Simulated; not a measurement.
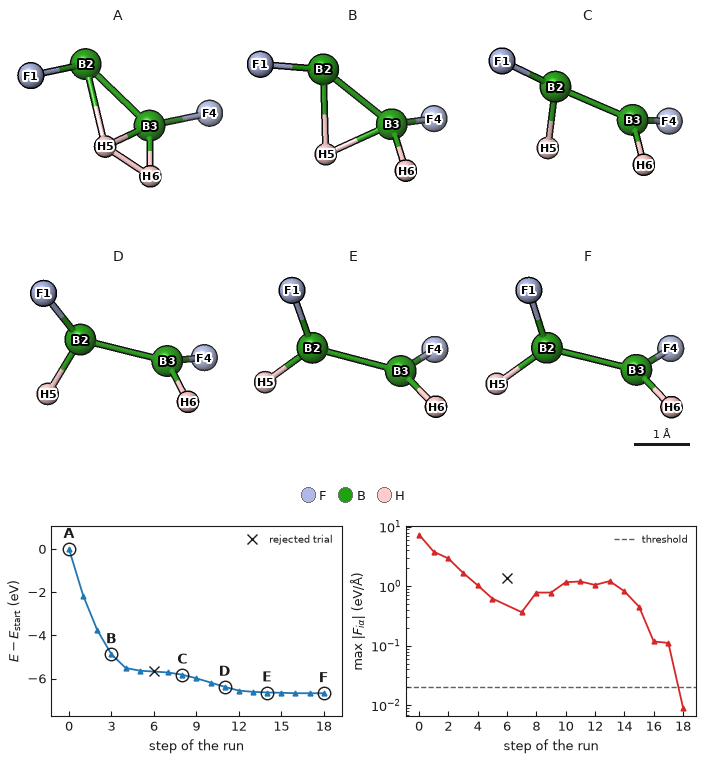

Frames of a relaxation of B₂H₂F₂, marked on the history of the run. A ball-and-stick model, seen at a tilt.

The run was meant to prepare an end point of a later path (hydrogen shift) calculation, from a guessed geometry; whether the relaxed structure still is that end point isn't judged here.

These are results of an electronic-structure code, RKS B3LYP/def2-SVP, not measurements. Settings: no spin polarisation; force threshold 0.02 eV/Å; at most 50 steps.

Q: Describe the path.

A: The energy falls by 6.680 eV in 17 accepted moves (18 points after the start). The largest force component goes from 7.4 to 0.0091 eV/Å. The line search rejected the trial step at point 6 of the run, counted from 0. The largest move after the best rigid fit is that of H5, 1.64 Å. Largest moves by element: H 1.64 Å, B 0.85 Å, F 0.71 Å. Near-neighbour distances that change, for instance: H5–H6 1.002 → 3.381 Å, B3–H5 1.170 → 2.593 Å, B2–H5 1.679 → 1.216 Å, B3–F4 1.546 → 1.329 Å. Bonds break: B3–H5 (1.17 → 2.59 Å). Among the angles between lasting bonds that change: F4–B3–H6 120.4° → 115.8°, B2–B3–F4 117.7° → 120.9°. From step 0 to 3: H5 moves most (0.60 Å), energy −4.874 eV. From step 3 to 8: H5 moves most (0.42 Å), energy −0.947 eV. From step 8 to 11: H5 moves most (0.54 Å), energy −0.563 eV. From step 11 to 14: H5 moves most (0.31 Å), energy −0.262 eV. From step 14 to 18: H5 moves most (0.09 Å), energy −0.035 eV.

The B3LYP/def2-SVP relaxation behind this (6 atoms in its input) took 27 s of wall time on one thread of Intel Xeon Platinum 8488C (Sapphire Rapids), with a peak memory of 0.15 GiB. The command was `dft run input.yaml --threads 1 --pin off --max-ram 2048MiB --backend cpu --events-out ev --progress --plain --runs-dir out`. The host was shared with other jobs. The program was a development build.
